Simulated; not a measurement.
**W: stackings**

The question, for W: how other stackings of the layers compare in energy and gap. The parent is relaxed first.

Method: DFT r2SCAN, scalar-relativistic, plane waves, PAW.

3 further runs of the same task are left out: 1 for a known fault of the program, 1 that didn't finish, 1 set aside as unsound or not needed.

## (1) The structure to begin with

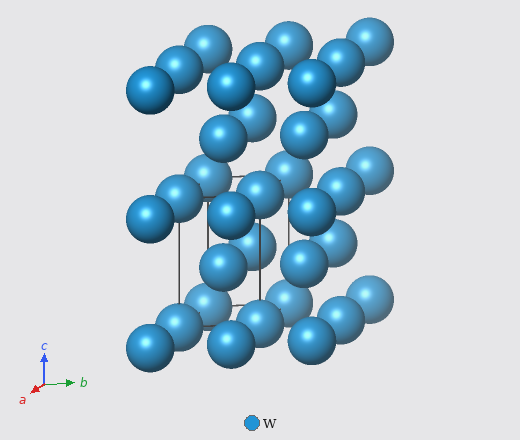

Start, viewed slightly off an axis; tungsten blue. 2×2×2 cells are drawn. Atoms on the faces are drawn again on the opposite ones.

Coordinates:

```xyz
2
Lattice="2.8194 0.0000 0.0000 -1.4097 2.4417 0.0000 0.0000 0.0000 4.6041" Properties=species:S:1:pos:R:3 pbc="T T T"
W     0.0000    0.0000    0.0000
W     0.0000    1.6278    2.3020
```

The cell was made up by rule, so the compound may not exist in this form.

## (2) Quick check of gap, pressure and forces

input.yaml reads:

```yaml
crystal:
  lattice:
    - [2.819418, 0.0, 0.0]
    - [-1.409709, 2.441688, 0.0]
    - [0.0, 0.0, 4.604091]
  atoms:
    - { symbol: W, position: [0.0, 0.0, 0.0] }
    - { symbol: W, position: [0.33333333, 0.66666667, 0.5] }
basis:
  ecutwfc: 500
kpoints:
  mp_grid: { grid: [6, 6, 4] }
hamiltonian:
  xc: r2scan
scf:
  occupations: { method: gaussian, width: 0.1 }
output:
  forces: true
  stress: true
  eigenvalues: true
```

The run is started by

```sh
dft run input.yaml --threads 1 --pin off --max-ram 2560MiB --backend cpu --events-out ev --progress --plain --runs-dir out
```

Output, shortened:

```text
Warning: RAYON_NUM_THREADS=1 ignored (pool sized by the plan → 1); use --threads N
[...]
Pseudopotentials: kind: paw
Pseudopotential: W, paw, valence charge 14, recommended cutoff 500 eV (meta_gga), W.paw
Functional definition: r2SCAN
[...]
Crystal: 2 atoms, lattice volume = 31.695 Å³
Basis set: ecut = 500 eV, 785 PW (Γ), exchange–correlation on 96×96×144 points (64 copies of the dense FFT grid, shifted against one another)
Bands: 18, of which v1, the nominal top of the filled ones, is band 14 counted from 1 (13 counted from 0)
Symmetry: 24 space group operations
Space group: P63/mmc (ITA 194), of the structure as read, at distance tolerance 3.2e-5 Å
k-points: 21 of 144
[...]
SCF converged after 6 iterations
Free energy (F): -20793.246393 eV
[...]
E sigma→0 (E₀):  -20793.236496 eV
Entropy (-TS):   -0.019795 eV (-9.898 meV/atom)
Fermi energy:    22.068125 eV
[...]
--- Forces (eV/Å), atoms counted from 1 ---
  atom   1  W     -0.00000000    -0.00000000     0.00000000
  atom   2  W     -0.00000000     0.00000000     0.00000000
[...]
--- Stress (GPa, compression-positive) ---
        1.319296      -0.000000       0.000000
        0.000000       1.319296       0.000000
        0.000000       0.000000      19.236503
  P = ⅓ Tr σ = 7.2917 GPa (72.917 kbar)
--- Band table (eV; the first three rows and the last of 21) ---
  k-point 0: bands = ["-53.4373", "-53.2992", "-17.7288", "-16.5630", "-16.5630", "-16.3829", "-16.3829", "-16.3550", "12.3561", "15.9050", "21.3116", "21.4584", "21.4584", "22.3334", "22.3334", "22.6159", "23.5158", "23.5158"]
[...]
```

Wall time 2.9 s (1 thread of Arm Neoverse V1, shared host); peak memory 0.35 GiB.

From the probe: pressure 7.3 GPa, largest force 0.00 eV/Å, gap on this mesh none (metal). By this gap the next run takes a mesh of 18×18×10.

## (3) The relaxation

Edit input.yaml of step 2 so:

```diff
@@ -11,3 +11,3 @@
 kpoints:
-  mp_grid: { grid: [6, 6, 4] }
+  mp_grid: { grid: [18, 18, 10] }
 hamiltonian:
@@ -20 +20,6 @@
   eigenvalues: true
+relax:
+  adjacent_minimum: "off"
+  f_tol: 0.005
+  max_steps: 80
+  cell: { stress_tol: 0.05 }
```

The run is started by

```sh
dft run input.yaml --threads 1 --pin off --max-ram 2560MiB --backend cpu --events-out ev --progress --plain --runs-dir out
```

Output:

```text
Warning: RAYON_NUM_THREADS=1 ignored (pool sized by the plan → 1); use --threads N
Engine: dft, aarch64-unknown-linux-gnu
Pseudopotentials: kind: paw
Pseudopotential: W, paw, valence charge 14, recommended cutoff 500 eV (meta_gga), W.paw
Functional definition: r2SCAN
  parameter k0 = 0.174
  parameter k1 = 0.065
  parameter a1 = 4.9479
  exchange = r2scan_x(k0 = k0, k1 = k1, a1 = a1)
  correlation = r2scan_c
Crystal: 2 atoms, lattice volume = 31.695 Å³
Basis set: ecut = 500 eV, 785 PW (Γ), exchange–correlation on 96×96×144 points (64 copies of the dense FFT grid, shifted against one another)
Bands: 18, of which v1, the nominal top of the filled ones, is band 14 counted from 1 (13 counted from 0)
Symmetry: 24 space group operations
Space group: P63/mmc (ITA 194), of the structure as read, at distance tolerance 3.2e-5 Å
k-points: 222 of 3240
Non-local potential: W, projectors of the file, l = 0: 3, l = 1: 2, l = 2: 2, l = 3: 1
PAW form: soft (Blöchl's): semilocal exchange-correlation on the pseudo side does not see the compensation charge
PAW frozen core: W, regenerated for the run's functional (the file was generated under x = pbe(κ = 0.804, μ = 0.2195149727645171), c = pbe(β = 0.06672455060314922))
PAW one-centre angular grid: W, 590 points (default); XC on 160 Gauss nodes
Initial density: superposition of atomic densities (neutral atoms: chi_scale 0, normalization atom), corrected by the library's trained network
Initial wavefunctions: pseudopotential atomic-orbital guess
Functional: x = r2scan, c = r2scan; τ floored in thin density (d = 2e-4 eV/Å³)
SCF iter   1: F=—  HF=-20793.238018 eV  |F-HF|=—  |Δ(HF+E_count)|=         —  Δρ=9.92e-3  dr2=2.54e-2  dr2_τ=9.26e-2  ethr=1.77e-3  ⟨swp⟩=5.1  Hψ=18333  notcnv=0
preconditioner: auto → none  [metal: Δε(μ)=0.014 eV  Ē_g=5.677 eV  σ=0.100 eV  W_gap=0.08  n_scr=8 (ndim 8)  ℏωp=22.8 eV  f_vac=0.000  D(μ)=2.62/eV (n_scr^D=34)  sad-step TF]
SCF iter   2: F=—  HF=-20793.260657 eV  |F-HF|=—  |Δ(HF+E_count)|=   2.26e-2  Δρ=5.85e-3  dr2=8.71e-3  dr2_τ=3.65e-4  ethr=9.08e-5  ⟨swp⟩=2.2  Hψ=6739  notcnv=0
SCF iter   3: F=—  HF=-20793.259653 eV  |F-HF|=—  |Δ(HF+E_count)|=   1.00e-3  Δρ=7.10e-4  dr2=1.18e-4  dr2_τ=1.18e-5  ethr=3.11e-5  ⟨swp⟩=2.0  Hψ=5347  notcnv=0
SCF iter   4: F=—  HF=-20793.259667 eV  |F-HF|=—  |Δ(HF+E_count)|=   1.38e-5  Δρ=2.00e-4  dr2=5.03e-6  dr2_τ=6.65e-7  ethr=4.20e-7  ⟨swp⟩=2.0  Hψ=5286  notcnv=0
SCF iter   5: F=—  HF=-20793.259674 eV  |F-HF|=—  |Δ(HF+E_count)|=   7.45e-6  Δρ=1.05e-5  dr2=1.34e-8  dr2_τ=5.75e-9  ethr=1.80e-8  ⟨swp⟩=2.3  Hψ=6170  notcnv=0
SCF iter   6: F=-20793.259674 eV  HF=-20793.259674 eV  |F-HF|=8.00e-11  |Δ(HF+E_count)|=   8.67e-9  Δρ=2.47e-6  dr2=1.11e-9  dr2_τ=1.95e-10  ethr=4.80e-11  ⟨swp⟩=2.8  Hψ=14728  notcnv=0
SCF 1 converged in 6 iterations: F = -20793.259674 eV  dr2 = 1.11e-9
relax step   1: F+E_penalty+E_count = -20793.25967437 eV  Δ(F+E_penalty+E_count) = +0.000e0 eV  max|allowed force component| = 2.776e-17 eV/Å  Δτ_max = 0.0000 Å  P = +6.357 GPa  Ω = 31.695 Å³  (6 SCF iters, dr2 threshold 1.00e-7 eV, accepted)
Crystal: 2 atoms, lattice volume = 32.982 Å³
Basis set: ecut = 500 eV, 845 PW (Γ), exchange–correlation on 96×96×144 points (64 copies of the dense FFT grid, shifted against one another)
Initial density: handed on by an earlier stage of this run
Initial wavefunctions: those handed on with the density
iter 1 solved again at ethr=1.83e-4 eV; its pass at ethr=3.10e-3 eV (dr2=5.11e-2 eV) is discarded
SCF iter   1: F=—  HF=-20793.289205 eV  |F-HF|=—  |Δ(HF+E_count)|=         —  Δρ=1.35e-2  dr2=5.23e-2  dr2_τ=1.52e-1  ethr=1.83e-4  ⟨swp⟩=1.0  Hψ=24871  notcnv=0
preconditioner: auto → Kerker (q_TF=auto, 2.655 Å⁻¹)  [metal: Δε(μ)=0.005 eV  Ē_g=5.497 eV  σ=0.100 eV  W_gap=0.03  n_scr=10 (ndim 8)  ℏωp=22.4 eV  f_vac=0.000  D(μ)=2.04/eV (n_scr^D=22)]
SCF iter   2: F=—  HF=-20793.397630 eV  |F-HF|=—  |Δ(HF+E_count)|=   1.08e-1  Δρ=6.63e-3  dr2=9.27e-3  dr2_τ=7.14e-4  ethr=1.83e-4  ⟨swp⟩=2.0  Hψ=7151  notcnv=0
SCF iter   3: F=—  HF=-20793.398525 eV  |F-HF|=—  |Δ(HF+E_count)|=   8.95e-4  Δρ=2.48e-3  dr2=1.64e-3  dr2_τ=1.17e-4  ethr=3.31e-5  ⟨swp⟩=1.6  Hψ=4606  notcnv=0
SCF iter   4: F=—  HF=-20793.398423 eV  |F-HF|=—  |Δ(HF+E_count)|=   1.03e-4  Δρ=4.16e-4  dr2=4.96e-5  dr2_τ=2.04e-6  ethr=5.87e-6  ⟨swp⟩=2.3  Hψ=5574  notcnv=0
SCF iter   5: F=—  HF=-20793.398426 eV  |F-HF|=—  |Δ(HF+E_count)|=   3.76e-6  Δρ=9.16e-5  dr2=2.99e-6  dr2_τ=1.62e-7  ethr=1.77e-7  ⟨swp⟩=2.4  Hψ=5868  notcnv=0
SCF iter   6: F=—  HF=-20793.398426 eV  |F-HF|=—  |Δ(HF+E_count)|=   1.82e-7  Δρ=3.33e-5  dr2=3.48e-7  dr2_τ=1.77e-8  ethr=1.07e-8  ⟨swp⟩=2.0  Hψ=6185  notcnv=0
SCF iter   7: F=-20793.398426 eV  HF=-20793.398426 eV  |F-HF|=2.01e-8  |Δ(HF+E_count)|=   1.47e-8  Δρ=1.25e-5  dr2=5.24e-8  dr2_τ=1.87e-9  ethr=7.14e-10  ⟨swp⟩=4.9  Hψ=14669  notcnv=0
the search or the solves at the SCF's close seem to have found levels that the self-consistency loop had missed (the run counts 2). By its estimate they hold under 1e-12 electrons; where the run keeps them, the occupations were computed again with them
SCF 2 converged in 7 iterations: F = -20793.398426 eV  dr2 = 5.24e-8
relax step   2: F+E_penalty+E_count = -20793.39842612 eV  Δ(F+E_penalty+E_count) = -1.388e-1 eV  max|allowed force component| = 3.701e-17 eV/Å  Δτ_max = 0.0000 Å  P = -4.690 GPa  Ω = 32.982 Å³  energy of the carried Pulay correction = -6.678e-4 eV  (7 SCF iters, dr2 threshold 2.00e-7 eV, accepted)
Crystal: 2 atoms, lattice volume = 32.989 Å³
Basis set: ecut = 500 eV, 823 PW (Γ), exchange–correlation on 96×96×144 points (64 copies of the dense FFT grid, shifted against one another)
iter 1 solved again at ethr=2.69e-4 eV; its pass at ethr=3.10e-3 eV (dr2=7.52e-2 eV) is discarded
SCF iter   1: F=—  HF=-20793.370264 eV  |F-HF|=—  |Δ(HF+E_count)|=         —  Δρ=1.46e-2  dr2=7.56e-2  dr2_τ=1.54e-1  ethr=2.69e-4  ⟨swp⟩=1.0  Hψ=26238  notcnv=0
preconditioner: auto → Kerker (q_TF=auto, 2.655 Å⁻¹)  [metal: Δε(μ)=0.006 eV  Ē_g=5.576 eV  σ=0.100 eV  W_gap=0.03  n_scr=10 (ndim 8)  ℏωp=22.4 eV  f_vac=0.000  D(μ)=1.84/eV (n_scr^D=22)]
SCF iter   2: F=—  HF=-20793.441112 eV  |F-HF|=—  |Δ(HF+E_count)|=   7.08e-2  Δρ=6.73e-3  dr2=1.36e-2  dr2_τ=8.85e-4  ethr=2.69e-4  ⟨swp⟩=2.3  Hψ=7337  notcnv=0
SCF iter   3: F=—  HF=-20793.440243 eV  |F-HF|=—  |Δ(HF+E_count)|=   8.69e-4  Δρ=2.38e-3  dr2=2.00e-3  dr2_τ=1.09e-4  ethr=4.86e-5  ⟨swp⟩=1.5  Hψ=4696  notcnv=0
SCF iter   4: F=—  HF=-20793.439878 eV  |F-HF|=—  |Δ(HF+E_count)|=   3.65e-4  Δρ=3.50e-4  dr2=1.84e-5  dr2_τ=1.49e-6  ethr=7.16e-6  ⟨swp⟩=2.4  Hψ=5612  notcnv=0
SCF iter   5: F=—  HF=-20793.439886 eV  |F-HF|=—  |Δ(HF+E_count)|=   8.48e-6  Δρ=4.72e-5  dr2=6.87e-7  dr2_τ=1.12e-7  ethr=6.57e-8  ⟨swp⟩=2.4  Hψ=6824  notcnv=0
SCF iter   6: F=-20793.439886 eV  HF=-20793.439886 eV  |F-HF|=3.00e-8  |Δ(HF+E_count)|=   2.39e-8  Δρ=1.79e-5  dr2=1.12e-7  dr2_τ=3.46e-9  ethr=7.14e-10  ⟨swp⟩=6.3  Hψ=17171  notcnv=0
the search or the solves at the SCF's close seem to have found levels that the self-consistency loop had missed (the run counts 1). By its estimate they hold under 1e-12 electrons; where the run keeps them, the occupations were computed again with them
SCF 3 converged in 6 iterations: F = -20793.439886 eV  dr2 = 1.12e-7
relax step   3: F+E_penalty+E_count = -20793.43988619 eV  Δ(F+E_penalty+E_count) = -4.146e-2 eV  max|allowed force component| = 7.864e-17 eV/Å  Δτ_max = 0.0000 Å  P = -2.177 GPa  Ω = 32.989 Å³  energy of the carried Pulay correction = -6.651e-4 eV  (6 SCF iters, dr2 threshold 2.00e-7 eV, accepted)
[... 11 lines left out ...]
relax step   4: F+E_penalty+E_count = -20793.45553139 eV  Δ(F+E_penalty+E_count) = -1.565e-2 eV  max|allowed force component| = 4.395e-17 eV/Å  Δτ_max = 0.0000 Å  P = -1.190 GPa  Ω = 32.731 Å³  energy of the carried Pulay correction = -5.350e-4 eV  (6 SCF iters, dr2 threshold 2.00e-7 eV, accepted)
[... 8 lines left out ...]
relax step   5: F+E_penalty+E_count = -20793.45635923 eV  Δ(F+E_penalty+E_count) = -8.278e-4 eV  max|allowed force component| = 4.626e-18 eV/Å  Δτ_max = 0.0000 Å  P = +0.042 GPa  Ω = 32.611 Å³  energy of the carried Pulay correction = -4.724e-4 eV  (4 SCF iters, dr2 threshold 2.00e-7 eV, accepted)
[... 7 lines left out ...]
relax step   6: F+E_penalty+E_count = -20793.45635866 eV  Δ(F+E_penalty+E_count) = +5.633e-7 eV  max|allowed force component| = 3.701e-17 eV/Å  Δτ_max = 0.0000 Å  P = -0.000 GPa  Ω = 32.614 Å³  energy of the carried Pulay correction = -4.744e-4 eV  (3 SCF iters, dr2 threshold 1.12e-8 eV, accepted)
[... 9 lines left out ...]
relax step   7: F+E_penalty+E_count = -20793.45727072 eV  Δ(F+E_penalty+E_count) = -9.121e-4 eV  max|allowed force component| = 3.469e-17 eV/Å  Δτ_max = 0.0000 Å  P = +0.017 GPa  Ω = 32.614 Å³  stress off target by 5.61e-2 GPa  SCF on the basis re-selected at this cell (its energy is not comparable with the rows above)  (5 SCF iters)
[... 9 lines left out ...]
relax step   8: F+E_penalty+E_count = -20793.45726967 eV  Δ(F+E_penalty+E_count) = +1.043e-6 eV  max|allowed force component| = 2.313e-17 eV/Å  Δτ_max = 0.0000 Å  P = -0.001 GPa  Ω = 32.617 Å³  energy of the carried Pulay correction = -1.788e-6 eV  (4 SCF iters, dr2 threshold 7.87e-9 eV, accepted)
iter 1 solved again at ethr=4.85e-8 eV; its pass at ethr=3.10e-3 eV (dr2=1.36e-5 eV) is discarded
SCF iter   1: F=—  HF=-20793.457273 eV  |F-HF|=—  |Δ(HF+E_count)|=         —  Δρ=1.11e-6  dr2=1.27e-10  dr2_τ=1.64e-10  ethr=4.85e-8  ⟨swp⟩=4.5  Hψ=29716  notcnv=0
eigensolver tolerance schedule: the retry pair's looser diagonalisation over-reported the residual by 107207.31 of it (diagonalisation noise at an unbounded share of the residual, at the tolerance the schedule requests for it); recorded, not acted on — ethr = c·dr2/N_el stays at c = 1.0e-1
SCF iter   2: F=—  HF=-20793.457273 eV  |F-HF|=—  |Δ(HF+E_count)|=   2.17e-8  Δρ=6.62e-7  dr2=7.27e-11  dr2_τ=2.97e-11  ethr=1.00e-12  ⟨swp⟩=3.8  Hψ=9364  notcnv=0
SCF iter   3: F=-20793.457273 eV  HF=-20793.457273 eV  |F-HF|=3.64e-12  |Δ(HF+E_count)|=    0.00e0  Δρ=2.65e-7  dr2=1.53e-11  dr2_τ=8.79e-13  ethr=1.00e-12  ⟨swp⟩=6.0  Hψ=19884  notcnv=0
SCF 9 converged in 3 iterations: F = -20793.457273 eV  dr2 = 1.53e-11
relax step   9: F+E_penalty+E_count = -20793.45727255 eV  Δ(F+E_penalty+E_count) = -2.880e-6 eV  max|allowed force component| = 4.395e-17 eV/Å  Δτ_max = 0.0000 Å  P = -0.001 GPa  Ω = 32.617 Å³  stress off target by 3.92e-3 GPa  SCF on the basis re-selected at this cell (its energy is not comparable with the rows above)  (3 SCF iters)
basis re-selected at this cell: Δ(F+E_penalty+E_count) = -2.880e-6 eV, ΔP = +0.000 GPa vs the last step (what re-selecting the basis moved, of the pressure what is left beyond the Pulay correction that the steps carried, after the strain that the cell walked since its last selection, with what the two solves' SCF thresholds leave and, on support functions, any second-order correction that the steps lacked; it is no measure of the basis error at this ecutwfc). This SCF's stress stands 3.92e-3 GPa from its target on what of the cell is left free (relax.cell.stress_tol is 5.00e-2 GPa) and its largest allowed force component is 4.39e-17 eV/Å (relax.f_tol is 5.00e-3 eV/Å): within both
SCF converged after 3 iterations
Free energy (F): -20793.457273 eV
Harris-Foulkes:  -20793.457273 eV  (|F-HF|=3.64e-12)
Internal energy: -20793.447632 eV  (E = F + TS)
E sigma→0 (E₀):  -20793.452452 eV
Entropy (-TS):   -0.009640 eV (-4.820 meV/atom)
Fermi energy:    21.404995 eV
--- Per-component energies (eV) ---
  E_band       = -208.906440
  E_kinetic    = 900.567927
  E_local      = -1250.755431  (includes V_loc(G=0)·N_el)
  E_nonlocal   = 2.986643
  E_hartree    = 448.338962
  E_xc         = -497.355250
  E_vxc        = -518.925122  (∫ρ·V_xc dr)
  E_paw        = -17186.342440  (= ΣΔE_a)
  E_vpaw       = -266.348822  (= ΣTr[D̂ρ^β])
  E_aug_tail   = -0.000104  (compensation charges beyond the density's cutoff)
  E_vtau       = 26.890595  (kinetic-family band-sum trace: ∫τ·v_τ [+ j·A + Jᵃ·Aᵃ] dr)
  E_ewald      = -3209.712042
  E_core_change = -1.175898  (= ΣΔE_core)
  E_smearing   = -0.009640  (= −TS)
  E_closure    = 0.000000  (closes the sum)
  Σ components = -20793.457273   (vs F -20793.457273, Δ=0.00e0)
--- Forces (eV/Å), atoms counted from 1 ---
  atom   1  W      0.00000000     0.00000000     0.00000000
  atom   2  W      0.00000000    -0.00000000     0.00000000
  max |Σ_I F_I| component: 9.25e-18 eV/Å
--- Stress (GPa, compression-positive) ---
        0.000340      -0.000000       0.000000
       -0.000000       0.000340       0.000000
        0.000000       0.000000      -0.003922
  P = ⅓ Tr σ = -0.0011 GPa (-0.011 kbar)
--- Band table (eV; the first three rows and the last of 222) ---
  k-point 0: bands = ["-54.2237", "-54.1458", "-18.3733", "-17.4035", "-17.1599", "-17.1599", "-17.0666", "-17.0666", "11.8104", "15.1099", "19.4359", "20.8039", "20.9681", "20.9681", "21.5431", "21.5431", "23.7235", "23.7235"]
  k-point 1: bands = ["-54.2218", "-54.1477", "-18.3508", "-17.4287", "-17.1576", "-17.1576", "-17.0689", "-17.0689", "11.9095", "15.0827", "19.3934", "20.5942", "20.9566", "20.9566", "21.5072", "21.5072", "23.8119", "23.8119"]
  k-point 2: bands = ["-54.2163", "-54.1532", "-18.2854", "-17.5013", "-17.1510", "-17.1510", "-17.0756", "-17.0756", "12.1985", "14.9820", "19.2788", "20.0893", "20.9346", "20.9346", "21.4101", "21.4101", "24.0574", "24.0574"]
  k-point 221: bands = ["-54.0479", "-54.0479", "-18.1431", "-18.1431", "-18.0129", "-18.0129", "-17.5425", "-17.5425", "17.7918", "17.7918", "18.4074", "18.4074", "19.8925", "19.8925", "22.0549", "22.0549", "25.9217", "25.9217"]
--- Relaxed structure (7 steps of the walk, 7 accepted, 2 SCFs on fresh bases) ---
  F+E_penalty+E_count = -20793.45727255 eV   max|allowed force component| = 4.395e-17 eV/Å   (the final SCF, on the basis selected at the relaxed cell)
  cell:  # Å, volume = 32.6171 Å³
    - [2.755702117967238, -4.482168817240491e-36, 0.0]
    - [-1.377851058983619, 2.38650803942221, 0.0]
    - [0.0, 0.0, 4.959645894099058]
  atoms:
    - { symbol: W, position: [3.238150502276383e-17, -2.312964641528915e-17, 0.0] }
    - { symbol: W, position: [0.33333333333333337, 0.6666666666666666, 0.5] }
```

Run time: 2.3 min. Hardware: 1 thread of Arm Neoverse V1, shared host; peak memory 0.5 GiB.

The steps of the relaxation:

```csv
step,E - E(step 1) (eV/cell),largest force component (eV/Å),pressure (GPa),volume (Å³)
1,0.0000,0.0000,6.36,31.70
2,-0.1388,0.0000,-4.69,32.98
3,-0.1802,0.0000,-2.18,32.99
4,-0.1959,0.0000,-1.19,32.73
5,-0.1967,0.0000,0.04,32.61
6,-0.1967,0.0000,0.00,32.61
7,-0.1976,0.0000,0.02,32.61
8,-0.1976,0.0000,0.00,32.62
9,-0.1976,0.0000,0.00,32.62
```

Step 1 is the start. Steps 7, 9 each repeat the geometry before them on a plane-wave basis chosen anew, so the energy can jump there without any move.

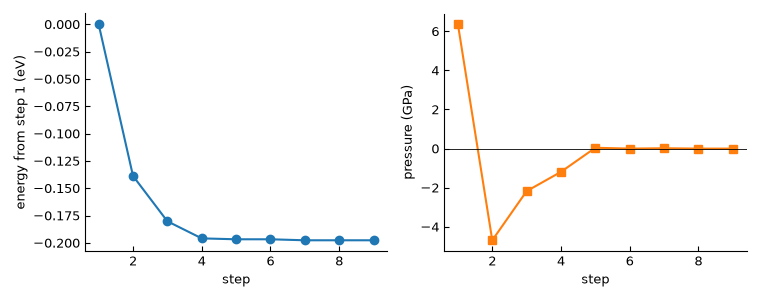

Energy and pressure along the relaxation.

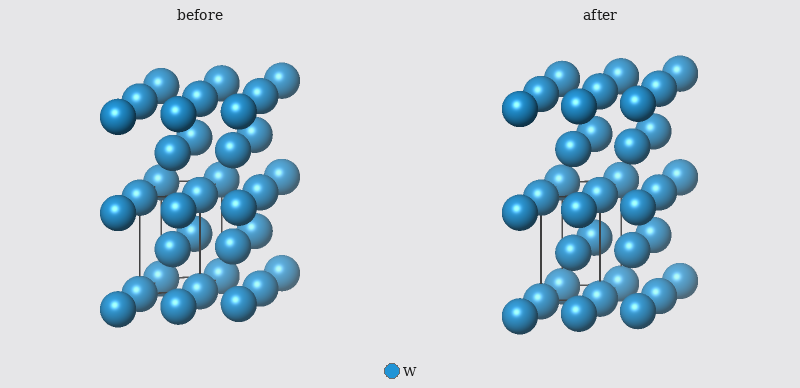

The structure before (left) and after (right) the relaxation, drawn at the same scale.

|  | before | after | change |
| --- | --- | --- | --- |
| a (Å) | 2.819 | 2.756 | -2.3 % |
| b (Å) | 2.819 | 2.756 | -2.3 % |
| c (Å) | 4.604 | 4.960 | +7.7 % |
| volume (Å³/atom) | 15.85 | 16.31 | +2.9 % |
| shortest distance (Å) | 2.819 | 2.756 | -2.3 % |
| space group (0.01 Å) | P6_3/mmc | P6_3/mmc | same |

Forces and stress were held to the start's 24 operations: a distortion of lower symmetry was not tested.

## (4) Next: the stacking ABC (kkk)

Close-packed layers are stacked in the order given (one atom a layer) and fully relaxed; h and k in a name mark layers with hexagonal and cubic surroundings. Energies count from the base stacking, -10396.7262 eV an atom.

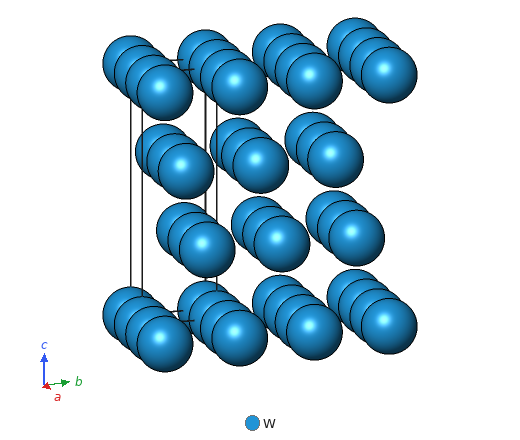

The starting cell, seen nearly along the a axis (tungsten blue). 3×3×1 cells are drawn; atoms on the faces stand again on the opposite ones.

## (5) The relaxation run

input.yaml reads:

```yaml
crystal:
  lattice:
    - [2.755702118, 0.0, 0.0]
    - [-1.377851059, 2.3865080394, 0.0]
    - [0.0, 0.0, 7.4394688411]
  atoms:
    - { symbol: W, position: [0.0, 0.0, 0.0] }
    - { symbol: W, position: [0.3333333333, 0.6666666667, 0.3333333333] }
    - { symbol: W, position: [0.6666666667, 0.3333333333, 0.6666666667] }
basis:
  ecutwfc: 500
kpoints:
  mp_grid: { grid: [18, 18, 7] }
hamiltonian:
  xc: r2scan
scf:
  occupations: { method: gaussian, width: 0.1 }
output:
  forces: true
  stress: true
  eigenvalues: true
  populations: true
relax:
  adjacent_minimum: "off"
  f_tol: 0.01
  max_steps: 45
  cell: { stress_tol: 0.05 }
```

The run is started by

```sh
dft run input.yaml --threads 1 --pin off --max-ram 2560MiB --backend cpu --events-out ev --progress --plain --runs-dir out
```

Output, shortened:

```text
Warning: RAYON_NUM_THREADS=1 ignored (pool sized by the plan → 1); use --threads N
[...]
Pseudopotentials: kind: paw
Pseudopotential: W, paw, valence charge 14, recommended cutoff 500 eV (meta_gga), W.paw
Functional definition: r2SCAN
[...]
Crystal: 3 atoms, lattice volume = 48.926 Å³
Basis set: ecut = 500 eV, 1203 PW (Γ), exchange–correlation on 96×96×240 points (64 copies of the dense FFT grid, shifted against one another)
[...]
relax step   4: F+E_penalty+E_count = -31190.30198865 eV  Δ(F+E_penalty+E_count) = -2.013e-3 eV  max|allowed force component| = 1.898e-27 eV/Å  Δτ_max = 0.0000 Å  P = +0.266 GPa  Ω = 48.751 Å³  energy of the carried Pulay correction = +1.576e-4 eV  (5 SCF iters, dr2 threshold 3.00e-7 eV, accepted)
[...]
SCF iter   1: F=—  HF=-31190.301975 eV  |F-HF|=—  |Δ(HF+E_count)|=         —  Δρ=5.85e-4  dr2=1.50e-4  dr2_τ=3.86e-4  ethr=2.79e-7  ⟨swp⟩=2.8  Hψ=30065  notcnv=0
```

[end of part 1 of 3]
